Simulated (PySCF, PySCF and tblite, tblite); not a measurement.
**C₅H₈O₃: conformers and averaged spectra**

Aim: find the conformers of C₅H₈O₃ (`CC[C@@H]1COC(=O)O1`), weigh them, and average their properties.

Programs: PySCF 2.14.0 with density-fitted response routines of our own, and tblite 0.8.0. All values are computed, except where a source is named. Atoms count from 0 throughout.

### 1 The starting structure

16 atoms, charge 0, multiplicity 1; geometry from: MMFF94s geometry.

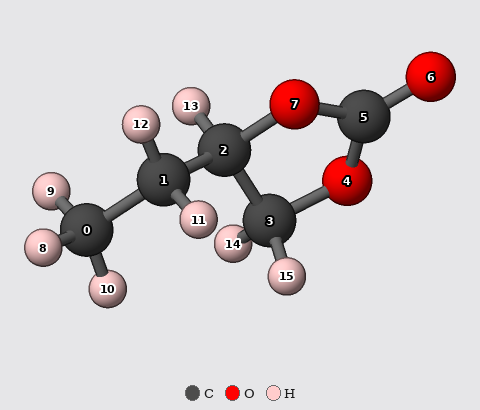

The starting geometry (carbon dark grey, oxygen red, hydrogen pink), atoms numbered.

### 2 GFN2-xTB relaxation, conformer 1

The job: settings as JSON, then the geometry in Å.

```
{"job": {"xc": "GFN2-xTB", "basis": "xTB", "kind": "relax"}, "charge": 0, "multiplicity": 1}
C      2.136900     0.113200    -0.210700
C      0.939700    -0.805900     0.000700
C     -0.373600    -0.187900    -0.396300
C     -0.797700     1.008200     0.413600
O     -2.210700     0.967400     0.327500
C     -2.558100    -0.336900     0.101800
O     -3.691100    -0.764500     0.150500
O     -1.443300    -1.089300    -0.167000
H      3.065500    -0.397300     0.053900
H      2.190400     0.423500    -1.253500
H      2.049000     1.012800     0.408500
H      0.902200    -1.123000     1.064000
H      1.089100    -1.733700    -0.550800
H     -0.371100     0.054500    -1.473300
H     -0.408500     1.950400     0.027700
H     -0.526300     0.917400     1.492100
```

The run is started by

```console
$ OMP_NUM_THREADS=1 python ens_run.py task.json out
```

This one command runs the whole study; its stages follow in the order run.

The program printed:

```text
step      E/eV     max force
  0    -735.12617    2.511
  1    -735.17412    3.230
  2    -735.22342    0.390
  3    -735.22943    0.249
  4    -735.23568    0.209
  5    -735.24135    0.254
  6    -735.24539    0.176
  7    -735.24978    0.209
  8    -735.25565    0.237
  9    -735.26254    0.293
 10    -735.26804    0.209
 11    -735.27178    0.143
 12    -735.27508    0.160
 13    -735.27871    0.215
 14    -735.28282    0.210
 15    -735.28699    0.187
 16    -735.29081    0.184
 17    -735.29395    0.128
 18    -735.29631    0.118
 19    -735.29823    0.100
 20    -735.29996    0.126
 21    -735.30146    0.122
 22    -735.30263    0.083
 23    -735.30359    0.079
 24    -735.30474    0.093
 25    -735.30644    0.174
 26    -735.30852    0.187
 27    -735.31069    0.165
 28    -735.31256    0.105
 29    -735.31403    0.087
 30    -735.31506    0.109
 31    -735.31722    0.102
 32    -735.31864    0.098
 33    -735.31980    0.095
 34    -735.32063    0.089
 35    -735.32148    0.072
 36    -735.32236    0.080
 37    -735.32344    0.114
 38    -735.32468    0.133
 39    -735.32552    0.103
 40    -735.32623    0.057
 41    -735.32682    0.057
 42    -735.32728    0.071
 43    -735.32766    0.060
 44    -735.32797    0.047
 45    -735.32823    0.033
 46    -735.32823    0.033
 47    -735.32832    0.025
 48    -735.32843    0.056
 49    -735.32847    0.021
 50    -735.32850    0.023
 51    -735.32855    0.013
 52    -735.32856    0.013
 53    -735.32859    0.012
 54    -735.32861    0.018
 55    -735.32863    0.014
 56    -735.32865    0.011
 57    -735.32867    0.013
 58    -735.32869    0.014
 59    -735.32872    0.017
 60    -735.32875    0.017
 61    -735.32878    0.021
 62    -735.32882    0.021
 63    -735.32885    0.015
 64    -735.32887    0.011
 65    -735.32889    0.009
 66    -735.32890    0.013
 67    -735.32891    0.012
 68    -735.32892    0.010
 69    -735.32893    0.009
 70    -735.32894    0.011
 71    -735.32895    0.012
 72    -735.32896    0.011
 73    -735.32898    0.011
 74    -735.32899    0.011
 75    -735.32901    0.012
 76    -735.32903    0.012
 77    -735.32905    0.010
 78    -735.32906    0.008
 79    -735.32907    0.005
 80    -735.32908    0.005
 81    -735.32908    0.006
 82    -735.32909    0.007
 83    -735.32909    0.006
 84    -735.32910    0.004
```

Gain 0.203 eV; displacement 0.31 Å root mean square.

**GFN2-xTB relaxation, conformer 2**

The job: settings as JSON, then the geometry in Å.

```
{"job": {"xc": "GFN2-xTB", "basis": "xTB", "kind": "relax"}, "charge": 0, "multiplicity": 1}
C      2.160500     0.046600     0.156500
C      0.841700     0.175200    -0.627100
C     -0.281100    -0.610900     0.057400
C     -1.603700    -0.466700    -0.673000
O     -2.162500     0.699200    -0.096600
C     -1.626100     0.830700     1.141400
O     -2.007300     1.627400     1.981000
O     -0.581600    -0.040200     1.328200
H      2.462500    -1.000900     0.249300
H      2.945300     0.590700    -0.355900
H      2.054300     0.467500     1.162000
H      0.995300    -0.208000    -1.634100
H      0.587400     1.236200    -0.682700
H     -0.008000    -1.661500     0.163900
H     -2.281100    -1.300800    -0.444900
H     -1.503200    -0.375700    -1.736800
```

The program printed:

```text
step      E/eV     max force
  0    -735.15485    2.830
  1    -735.17309    3.898
  2    -735.24238    0.357
  3    -735.24765    0.287
  4    -735.25827    0.271
  5    -735.26380    0.289
  6    -735.26973    0.210
  7    -735.27322    0.166
  8    -735.27655    0.157
  9    -735.27928    0.149
 10    -735.28207    0.125
 11    -735.28501    0.150
 12    -735.28866    0.174
 13    -735.29311    0.216
 14    -735.29759    0.165
 15    -735.30117    0.130
 16    -735.30371    0.125
 17    -735.30571    0.113
 18    -735.30746    0.102
 19    -735.30856    0.092
 20    -735.30921    0.099
 21    -735.30987    0.093
 22    -735.31081    0.099
 23    -735.31198    0.098
 24    -735.31311    0.092
 25    -735.31402    0.082
 26    -735.31482    0.073
 27    -735.31566    0.068
 28    -735.31657    0.074
 29    -735.31748    0.077
 30    -735.31838    0.067
 31    -735.31930    0.079
 32    -735.32017    0.068
 33    -735.32079    0.089
 34    -735.32118    0.040
 35    -735.32118    0.040
 36    -735.32133    0.036
 37    -735.32162    0.057
 38    -735.32168    0.073
 39    -735.32176    0.038
 40    -735.32193    0.030
 41    -735.32199    0.033
 42    -735.32208    0.032
 43    -735.32216    0.031
 44    -735.32228    0.033
 45    -735.32239    0.032
 46    -735.32250    0.026
 47    -735.32259    0.026
 48    -735.32270    0.033
 49    -735.32283    0.040
 50    -735.32299    0.041
 51    -735.32318    0.037
 52    -735.32339    0.034
 53    -735.32362    0.033
 54    -735.32383    0.034
 55    -735.32399    0.033
 56    -735.32411    0.025
 57    -735.32422    0.028
 58    -735.32433    0.030
 59    -735.32443    0.025
 60    -735.32450    0.017
 61    -735.32455    0.016
 62    -735.32459    0.018
 63    -735.32462    0.013
 64    -735.32465    0.013
 65    -735.32468    0.013
 66    -735.32471    0.015
 67    -735.32473    0.012
 68    -735.32476    0.011
 69    -735.32478    0.013
 70    -735.32480    0.011
 71    -735.32482    0.009
 72    -735.32484    0.011
 73    -735.32487    0.013
 74    -735.32489    0.014
 75    -735.32493    0.016
 76    -735.32498    0.019
 77    -735.32505    0.020
 78    -735.32512    0.020
 79    -735.32516    0.016
 80    -735.32519    0.014
 81    -735.32521    0.012
 82    -735.32523    0.011
 83    -735.32525    0.011
 84    -735.32526    0.009
 85    -735.32527    0.007
 86    -735.32528    0.007
 87    -735.32529    0.007
 88    -735.32529    0.007
 89    -735.32530    0.008
 90    -735.32531    0.007
 91    -735.32532    0.008
 92    -735.32533    0.007
 93    -735.32534    0.006
 94    -735.32534    0.006
 95    -735.32535    0.005
 96    -735.32535    0.004
 97    -735.32535    0.004
```

The energy fell by 0.170 eV, and the atoms moved 0.22 Å (root mean square).

### 3 GFN2-xTB relaxation, conformer 3

The job: settings as JSON, then the geometry in Å.

```
{"job": {"xc": "GFN2-xTB", "basis": "xTB", "kind": "relax"}, "charge": 0, "multiplicity": 1}
C      1.375400     1.031400    -0.384000
C      1.074900     0.078400     0.753900
C     -0.311600    -0.555100     0.775100
C     -0.691500    -1.317700    -0.470200
O     -1.389000    -0.385900    -1.249700
C     -1.869700     0.576700    -0.416700
O     -2.658100     1.447200    -0.739500
O     -1.319000     0.454500     0.838400
H      1.288700     0.533800    -1.352800
H      0.681300     1.889000    -0.363800
H      2.383900     1.421000    -0.297900
H      1.212300     0.625400     1.702000
H      1.824300    -0.724800     0.760900
H     -0.398700    -1.195000     1.652900
H     -1.379100    -2.141000    -0.232500
H      0.168400    -1.728800    -0.987700
```

The program printed:

```text
step      E/eV     max force
  0    -735.14007    2.885
  1    -735.18294    3.734
  2    -735.24549    0.458
  3    -735.25141    0.288
  4    -735.25990    0.258
  5    -735.26673    0.352
  6    -735.27254    0.260
  7    -735.27616    0.166
  8    -735.27918    0.165
  9    -735.28203    0.189
 10    -735.28536    0.171
 11    -735.28903    0.153
 12    -735.29276    0.170
 13    -735.29623    0.185
 14    -735.29937    0.171
 15    -735.30197    0.124
 16    -735.30379    0.115
 17    -735.30486    0.086
 18    -735.30544    0.060
 19    -735.30579    0.051
 20    -735.30608    0.048
 21    -735.30633    0.056
 22    -735.30654    0.043
 23    -735.30675    0.043
 24    -735.30698    0.064
 25    -735.30725    0.063
 26    -735.30749    0.039
 27    -735.30749    0.039
 28    -735.30759    0.044
 29    -735.30774    0.031
 30    -735.30780    0.034
 31    -735.30790    0.043
 32    -735.30798    0.036
 33    -735.30806    0.028
 34    -735.30816    0.032
 35    -735.30828    0.040
 36    -735.30843    0.039
 37    -735.30862    0.040
 38    -735.30885    0.044
 39    -735.30910    0.038
 40    -735.30932    0.038
 41    -735.30951    0.031
 42    -735.30968    0.033
 43    -735.30984    0.027
 44    -735.30997    0.031
 45    -735.31008    0.029
 46    -735.31016    0.020
 47    -735.31022    0.020
 48    -735.31028    0.022
 49    -735.31033    0.022
 50    -735.31040    0.026
 51    -735.31048    0.025
 52    -735.31058    0.026
 53    -735.31067    0.022
 54    -735.31077    0.024
 55    -735.31086    0.027
 56    -735.31094    0.020
 57    -735.31099    0.016
 58    -735.31103    0.013
 59    -735.31106    0.013
 60    -735.31108    0.010
 61    -735.31110    0.008
 62    -735.31110    0.006
 63    -735.31111    0.004
 64    -735.31111    0.004
```

Relaxing gained 0.171 eV and moved the atoms by 0.13 Å on average (rms).

### 4 Shieldings, conformer 1: PBE0/pcSseg-1

The job: settings as JSON, then the geometry in Å.

```
{"job": {"xc": "PBE0", "basis": "pcSseg-1", "kind": "nmr", "pop": true}, "charge": 0, "multiplicity": 1}
C      2.138272     0.012874    -0.134666
C      0.862703    -0.807973     0.000610
C     -0.352546    -0.051950    -0.535740
C     -0.828500     1.099086     0.377764
O     -2.132600     0.718180     0.767563
C     -2.474327    -0.448949     0.193781
O     -3.513807    -0.995002     0.354485
O     -1.485370    -0.909255    -0.586159
H      2.982920    -0.547751     0.255308
H      2.332860     0.244686    -1.178912
H      2.063616     0.947668     0.415803
H      0.687799    -1.071539     1.045796
H      0.955272    -1.735305    -0.566476
H     -0.152867     0.294134    -1.556834
H     -0.879845     2.061185    -0.138769
H     -0.211179     1.198856     1.275034
```

The program printed:

```text
coarse grid: 13648 points
cycle   1  E = -420.2527257919  dE =  1.487e+00  |g| = 1.020e+00  |ddm| = 3.497e+00
cycle   2  E = -419.8867861394  dE =  3.659e-01  |g| = 1.756e+00  |ddm| = 1.585e+00
cycle   3  E = -420.4281481276  dE = -5.414e-01  |g| = 2.907e-01  |ddm| = 1.121e+00
cycle   4  E = -420.4429823373  dE = -1.483e-02  |g| = 7.966e-02  |ddm| = 2.167e-01
cycle   5  E = -420.4439588623  dE = -9.765e-04  |g| = 1.715e-02  |ddm| = 4.289e-02
cycle   6  E = -420.4440221743  dE = -6.331e-05  |g| = 5.316e-03  |ddm| = 1.507e-02
cycle   7  E = -420.4440280221  dE = -5.848e-06  |g| = 1.183e-03  |ddm| = 4.182e-03
final grid: 132640 points
cycle   8  E = -420.5248532319  dE = -3.039e-05  |g| = 1.566e-02  |ddm| = 2.881e-02
cycle   9  E = -420.5248046089  dE =  4.862e-05  |g| = 2.267e-02  |ddm| = 2.289e-02
cycle  10  E = -420.5248972856  dE = -9.268e-05  |g| = 2.071e-03  |ddm| = 1.397e-02
cycle  11  E = -420.5248980409  dE = -7.552e-07  |g| = 4.424e-04  |ddm| = 1.346e-03
cycle  12  E = -420.5248980728  dE = -3.190e-08  |g| = 1.352e-04  |ddm| = 3.534e-04
cycle  13  E = -420.5248980764  dE = -3.657e-09  |g| = 3.351e-05  |ddm| = 1.086e-04
cycle  14  E = -420.5248980766  dE = -2.058e-10  |g| = 1.185e-05  |ddm| = 2.929e-05
converged SCF energy = -420.5248980766

GIAO shielding tensors (ppm)
atom      isotropic    diamagn.    paramagn.     s11        s22        s33       span
  0 C      177.070     248.149     -71.079    168.547    174.699    187.965     19.419
  1 C      152.946     248.391     -95.445    142.037    147.283    169.518     27.481
  2 C      108.053     249.020    -140.967     76.363     93.900    153.897     77.534
  3 C      115.629     249.471    -133.842     90.906    101.217    154.765     63.858
  4 O      189.586     395.829    -206.243     51.372    196.781    320.604    269.232
  5 C       28.055     247.445    -219.390    -60.612     25.620    119.157    179.769
  6 O       38.244     394.546    -356.302   -124.435    -76.726    315.892    440.326
  7 O      165.161     399.537    -234.376     46.501    181.356    267.625    221.124
  8 H       30.450      28.215       2.235     25.876     27.411     38.062     12.186
  9 H       30.973      29.845       1.128     26.578     28.766     37.576     10.998
 10 H       31.134      30.717       0.417     26.126     30.530     36.747     10.621
 11 H       30.316      32.052      -1.736     26.245     30.119     34.583      8.338
 12 H       29.563      30.972      -1.409     24.661     29.160     34.867     10.206
 13 H       27.393      32.168      -4.775     23.968     27.251     30.961      6.993
 14 H       27.171      30.035      -2.864     23.119     26.523     31.872      8.753
 15 H       27.648      31.350      -3.702     23.410     27.945     31.590      8.180
```

Run time: 27 s. Hardware: 1 thread of Arm Neoverse V2, shared host.

Key values: HOMO -8.52 eV, LUMO 0.93 eV; dipole 5.89 D.

Orbitals, density, ELF and potential are computed afterwards from the orbital file.

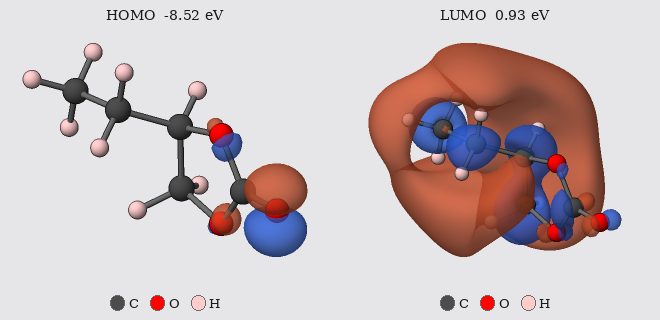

PBE0/pcSseg-1 orbitals near the gap, drawn at the value that encloses 70 % of each; the two colours are the two signs.

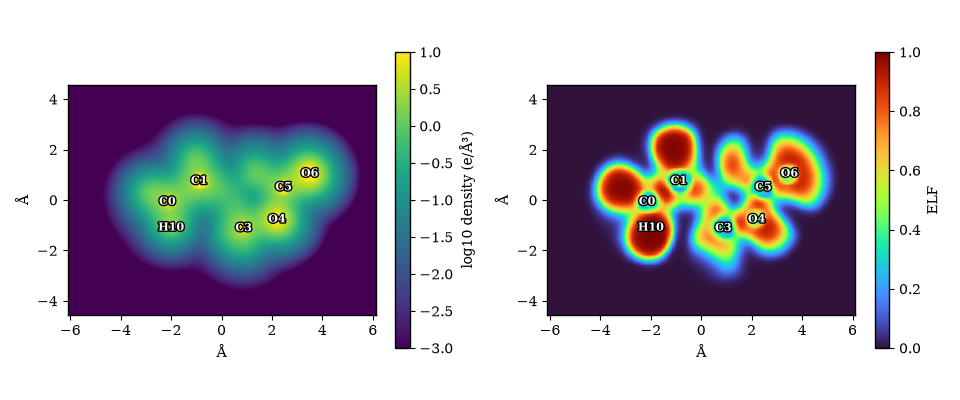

Density (left) and ELF (right) in a plane through or near 7 of the atoms.

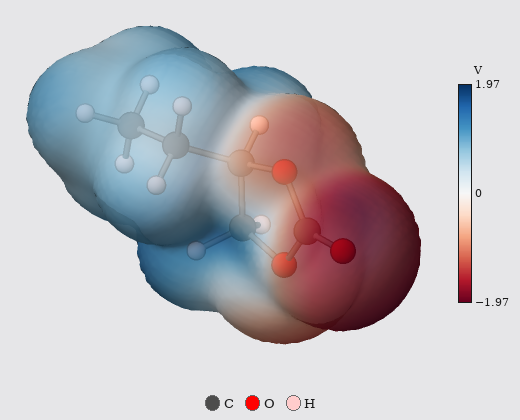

Electrostatic potential on the surface of density 0.002 e/bohr³; red is low, blue high. It runs from -1.97 V near O6 to 1.49 V near H14.

### 5 Shieldings, conformer 2: PBE0/pcSseg-1

The job: settings as JSON, then the geometry in Å.

```
{"job": {"xc": "PBE0", "basis": "pcSseg-1", "kind": "nmr", "pop": false}, "charge": 0, "multiplicity": 1}
C      2.198521     0.011550     0.124664
C      0.905742     0.108790    -0.675541
C     -0.267629    -0.505628     0.088809
C     -1.610216    -0.418392    -0.670822
O     -2.394795     0.458876     0.110651
C     -1.736181     0.805761     1.231862
O     -2.172425     1.521359     2.069951
O     -0.526628     0.231057     1.276924
H      2.464762    -1.028895     0.294764
H      3.010701     0.494172    -0.411875
H      2.075819     0.499106     1.087777
H      1.007620    -0.418364    -1.626091
H      0.679001     1.156885    -0.882151
H     -0.026095    -1.532969     0.383688
H     -2.121559    -1.382659    -0.743225
H     -1.494236     0.008294    -1.670795
```

The program printed:

```text
coarse grid: 13648 points
cycle   1  E = -420.2517221521  dE =  1.487e+00  |g| = 1.024e+00  |ddm| = 3.501e+00
cycle   2  E = -419.8811627310  dE =  3.706e-01  |g| = 1.764e+00  |ddm| = 1.595e+00
cycle   3  E = -420.4292452657  dE = -5.481e-01  |g| = 2.892e-01  |ddm| = 1.125e+00
cycle   4  E = -420.4438788246  dE = -1.463e-02  |g| = 8.170e-02  |ddm| = 2.148e-01
cycle   5  E = -420.4449254274  dE = -1.047e-03  |g| = 1.606e-02  |ddm| = 4.353e-02
cycle   6  E = -420.4449804017  dE = -5.497e-05  |g| = 5.293e-03  |ddm| = 1.437e-02
cycle   7  E = -420.4449860470  dE = -5.645e-06  |g| = 1.248e-03  |ddm| = 3.995e-03
final grid: 132640 points
cycle   8  E = -420.5256556497  dE = -2.705e-05  |g| = 1.527e-02  |ddm| = 2.661e-02
cycle   9  E = -420.5256107247  dE =  4.493e-05  |g| = 2.197e-02  |ddm| = 2.189e-02
cycle  10  E = -420.5256974762  dE = -8.675e-05  |g| = 2.272e-03  |ddm| = 1.322e-02
cycle  11  E = -420.5256984082  dE = -9.321e-07  |g| = 3.707e-04  |ddm| = 1.413e-03
cycle  12  E = -420.5256984290  dE = -2.078e-08  |g| = 1.439e-04  |ddm| = 3.192e-04
cycle  13  E = -420.5256984334  dE = -4.360e-09  |g| = 2.104e-05  |ddm| = 1.065e-04
cycle  14  E = -420.5256984335  dE = -7.992e-11  |g| = 9.884e-06  |ddm| = 2.385e-05
converged SCF energy = -420.5256984335

GIAO shielding tensors (ppm)
atom      isotropic    diamagn.    paramagn.     s11        s22        s33       span
  0 C      173.703     246.213     -72.510    161.158    172.541    187.410     26.252
  1 C      151.139     249.102     -97.962    137.391    148.927    167.100     29.709
  2 C      107.729     248.674    -140.944     79.886     99.700    143.602     63.716
  3 C      115.357     248.664    -133.307     88.107    102.947    155.018     66.910
  4 O      188.923     395.988    -207.065     50.037    196.332    320.399    270.363
  5 C       27.980     248.069    -220.089    -60.122     25.242    118.820    178.943
  6 O       37.391     395.759    -358.367   -125.645    -76.320    314.138    439.784
  7 O      172.448     400.874    -228.426     49.341    200.703    267.300    217.959
  8 H       30.808      29.451       1.356     26.745     28.415     37.264     10.519
  9 H       30.485      28.127       2.359     25.773     27.665     38.019     12.246
 10 H       30.028      29.851       0.176     24.814     29.963     35.306     10.492
 11 H       30.382      31.751      -1.368     25.408     29.872     35.866     10.458
 12 H       30.105      32.255      -2.150     25.933     30.208     34.175      8.242
 13 H       27.389      32.272      -4.883     24.444     26.194     31.531      7.087
 14 H       27.125      29.291      -2.166     23.223     25.957     32.197      8.974
 15 H       27.710      30.446      -2.737     23.994     27.581     31.554      7.560
```

It took 20 s on 1 thread of Arm Neoverse V2, shared host.

Key values: HOMO -8.54 eV, LUMO 0.97 eV; dipole 5.68 D.

### 6 Shieldings, conformer 3: PBE0/pcSseg-1

The job: settings as JSON, then the geometry in Å.

```
{"job": {"xc": "PBE0", "basis": "pcSseg-1", "kind": "nmr", "pop": false}, "charge": 0, "multiplicity": 1}
C      1.395380     1.002604    -0.370068
C      1.110057     0.053646     0.789008
C     -0.321104    -0.496474     0.779198
C     -0.680920    -1.311460    -0.481712
O     -1.596810    -0.487169    -1.173478
C     -1.925584     0.577569    -0.419833
O     -2.700878     1.413502    -0.744210
O     -1.265213     0.564755     0.747507
H      1.286136     0.507084    -1.332140
H      0.716451     1.851724    -0.339409
H      2.412998     1.376529    -0.295420
H      1.254493     0.586078     1.730080
H      1.795946    -0.795380     0.768233
H     -0.499489    -1.070967     1.694887
H     -1.170517    -2.260218    -0.240480
H      0.181455    -1.502879    -1.123576
```

The program printed:

```text
coarse grid: 13648 points
cycle   1  E = -420.2525382787  dE =  1.489e+00  |g| = 1.020e+00  |ddm| = 3.504e+00
cycle   2  E = -419.8874625853  dE =  3.651e-01  |g| = 1.754e+00  |ddm| = 1.611e+00
cycle   3  E = -420.4286700297  dE = -5.412e-01  |g| = 2.890e-01  |ddm| = 1.134e+00
cycle   4  E = -420.4433381412  dE = -1.467e-02  |g| = 8.103e-02  |ddm| = 2.184e-01
cycle   5  E = -420.4443664529  dE = -1.028e-03  |g| = 1.610e-02  |ddm| = 4.361e-02
cycle   6  E = -420.4444205169  dE = -5.406e-05  |g| = 5.625e-03  |ddm| = 1.468e-02
cycle   7  E = -420.4444270564  dE = -6.539e-06  |g| = 1.080e-03  |ddm| = 4.428e-03
final grid: 132640 points
cycle   8  E = -420.5253295694  dE = -3.683e-05  |g| = 1.566e-02  |ddm| = 3.050e-02
cycle   9  E = -420.5252795775  dE =  4.999e-05  |g| = 2.285e-02  |ddm| = 2.333e-02
cycle  10  E = -420.5253738083  dE = -9.423e-05  |g| = 2.466e-03  |ddm| = 1.412e-02
cycle  11  E = -420.5253748950  dE = -1.087e-06  |g| = 4.430e-04  |ddm| = 1.581e-03
cycle  12  E = -420.5253749260  dE = -3.109e-08  |g| = 1.445e-04  |ddm| = 3.734e-04
cycle  13  E = -420.5253749304  dE = -4.330e-09  |g| = 3.071e-05  |ddm| = 1.146e-04
cycle  14  E = -420.5253749306  dE = -1.985e-10  |g| = 6.920e-06  |ddm| = 3.125e-05
converged SCF energy = -420.5253749306

GIAO shielding tensors (ppm)
atom      isotropic    diamagn.    paramagn.     s11        s22        s33       span
  0 C      181.262     249.150     -67.888    174.625    179.634    189.526     14.901
  1 C      155.528     248.204     -92.676    146.000    151.326    169.257     23.257
  2 C      110.705     248.866    -138.161     81.216     97.766    153.133     71.917
  3 C      118.403     248.536    -130.133     88.709    103.897    162.603     73.894
  4 O      183.287     396.955    -213.668     44.001    197.218    308.642    264.642
  5 C       27.087     248.479    -221.392    -62.883     25.958    118.186    181.069
  6 O       38.795     396.304    -357.508   -124.283    -73.931    314.600    438.883
  7 O      173.707     400.414    -226.707     45.660    193.107    282.355    236.696
  8 H       30.937      31.369      -0.431     26.117     30.152     36.543     10.425
  9 H       30.470      31.065      -0.595     25.384     30.185     35.841     10.457
 10 H       30.642      28.740       1.902     25.755     27.579     38.592     12.838
 11 H       29.615      30.451      -0.836     24.904     28.055     35.884     10.980
 12 H       30.585      31.120      -0.536     26.331     28.458     36.965     10.635
 13 H       26.971      30.955      -3.983     23.426     25.538     31.950      8.524
 14 H       27.243      29.104      -1.861     23.034     25.670     33.024      9.990
 15 H       27.579      30.959      -3.380     24.552     27.158     31.027      6.476
```

It took 20 s on 1 thread of Arm Neoverse V2, shared host.

This run: HOMO -8.53 eV, LUMO 0.86 eV; dipole 5.63 D.

(Continued in part 2 of 3.)
